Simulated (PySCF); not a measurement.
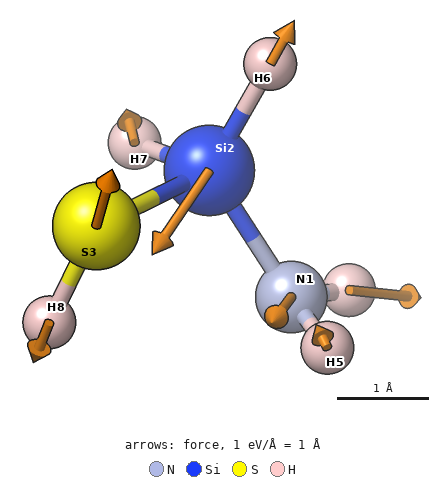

Starting geometry of SiNH₅S with the computed forces as orange arrows. Style: ball-and-stick. Shown at a tilt.

The start comes from GFN2-xTB. Its atoms were then displaced at random by about 0.01 Å.

Level of theory: PBE0-D3(BJ)/def2-SVP geometry optimisation, gas phase (PySCF 2.14.0, density-fitted response routines). 

> Is this structure relaxed? If not, where do the atoms go?

It isn't relaxed: the largest force vector, on an H atom, is 1.30 eV/Å. The final displacements have little in common with the starting forces (cosine between the two patterns 0.08). After 9 geometry steps the energy has fallen by 2.52 kcal/mol. An H atom moves most after the best rigid fit: 0.35 Å. By element the largest moves are H 0.35 Å, S 0.12 Å, N 0.11 Å, Si 0.08 Å. Near-neighbour distances that change, for instance: H–Si 1.466 → 1.496 Å, H–S 1.329 → 1.352 Å, H–N 0.991 → 1.012 Å, H–N 1.023 → 1.013 Å. Among the angles between lasting bonds that change: N–Si–S 104.7° → 110.7°, H–Si–H 113.0° → 108.8°, Si–N–H 117.3° → 121.5°. Among other motions, groups turn about N–Si by about 25°. Cost: 14 s on 1 thread of Arm Neoverse V2, with other jobs on the host.
